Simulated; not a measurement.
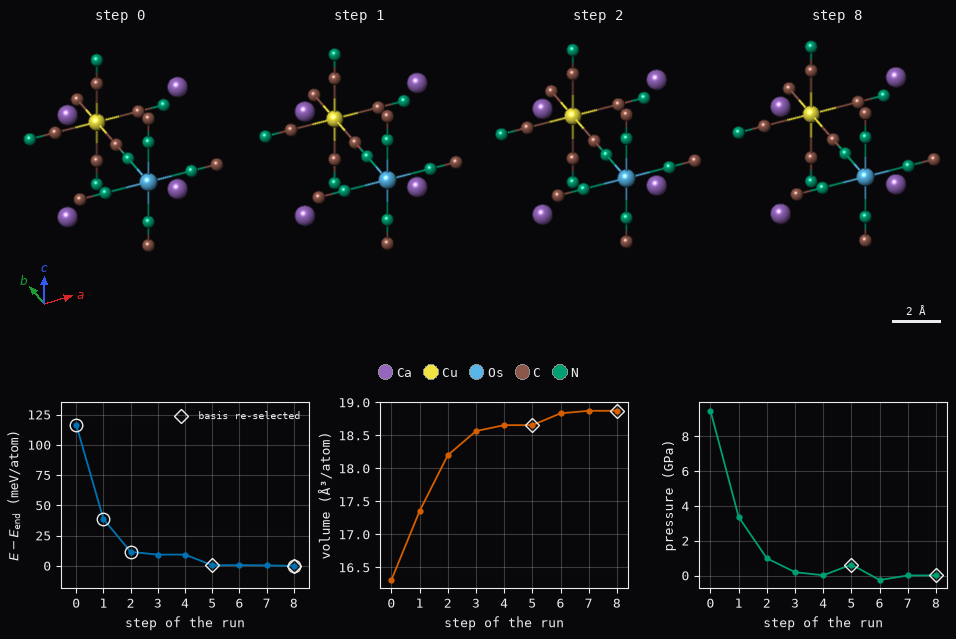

Frames of a relaxation of crystalline Ca$_{2}$CuOsC$_{6}$N$_{6}$ (a generated structure, set up in Fm-3m) (coarse preliminary run), marked on the history of the run. The picture is a ball-and-stick view of the atoms within 5.0 Å of the atom that moves most (axes of the conventional cell (4 times the calculation's cell)), seen from a free direction. Lengths and directions refer to the drawn axes.

Level of theory: DFT PBE, scalar-relativistic, plane waves, PAW. Set-up: plane-wave cutoff 420 eV; k-point mesh 4 × 4 × 4; occupations gaussian; smearing width 0.1 eV; collinear spin; cell and atoms relaxed; force threshold 0.04 eV/Å; at most 70 steps.

Q: What happens along the run?

A: The energy falls by 117 meV per atom in 6 accepted moves (8 points after the start). The largest force component goes from 1.5 to 0.012 eV/Å. The pressure goes from 9.47 to 0.01 GPa. At 2 points the geometry stayed and the basis and grid were re-selected for the new cell (energy shift of 8.9 meV per atom at most each time). The largest moves relative to the cell, 0.15 Å, are those of C atoms. Largest moves by element: C 0.15 Å, N 0.11 Å. Ca and Cu and Os stay in place. Cell: a = b = c 10.144 → 10.650 Å (+5.0 %). Volume +15.7 %. Some distances before and after: C–Cu 1.917 → 2.163 Å, C–N 1.170 → 1.183 Å, N–Os 1.985 → 1.979 Å. The space group stays Fm-3m (No. 225). The program noted that the starting moments weren't kept. Cost: 2.2 min on 1 thread of Intel(R) Xeon(R) 6975P-C (Granite Rapids) (shared host), peak memory 0.93 GiB. Energy changes below include the shifts from bases selected anew. From step 0 to 1: C atoms move most (0.06 Å), volume +6.4 %, energy −77.9 meV per atom. From step 1 to 2: C atoms move most (0.06 Å), volume +4.9 %, energy −27.1 meV per atom. From step 2 to 8: C atoms move most (0.03 Å), volume +3.7 %, energy −11.6 meV per atom.
